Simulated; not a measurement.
# Band structure of WSi₂P₄ monolayer

WSi₂P₄ monolayer, a = 3.420 Å in the plane. The bands below were computed with PBE (a plane-wave cutoff of 420 eV and 18 × 18 × 1 k-points). Zero is the top of the valence band.

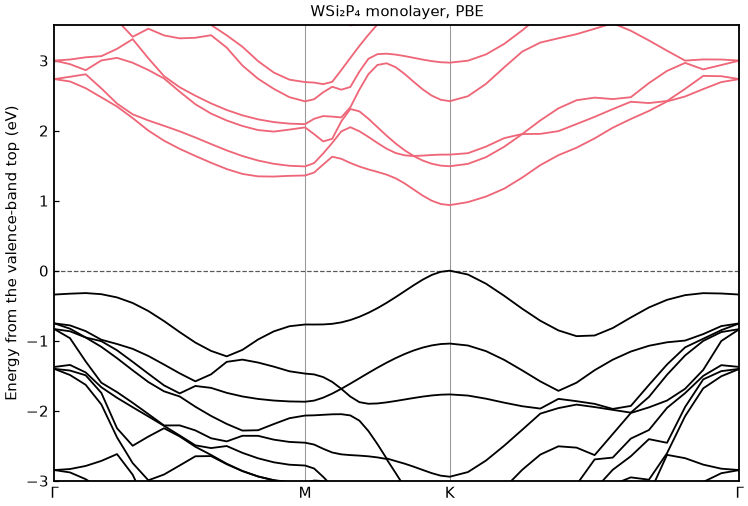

Both band edges lie at K on this path. The smallest gap on the path, 0.94 eV, is a vertical one to within 0.01 eV. PBE as a rule gives too small a gap, so the measured one is probably larger. Spin–orbit coupling is left out.

| point | highest filled (eV) | lowest empty (eV) | difference (eV) |
| --- | --- | --- | --- |
| Γ | −0.34 | 2.74 | 3.08 |
| M | −0.77 | 1.36 | 2.13 |
| K | 0.00 | 0.94 | 0.94 |

Run time: 28 s on 2 threads of Arm Neoverse V2, shared host (SCF, bands and DOS, PBE-D3(BJ), Si2P4W, 7 atoms, k-mesh 18×18×1, cutoff 420 eV).
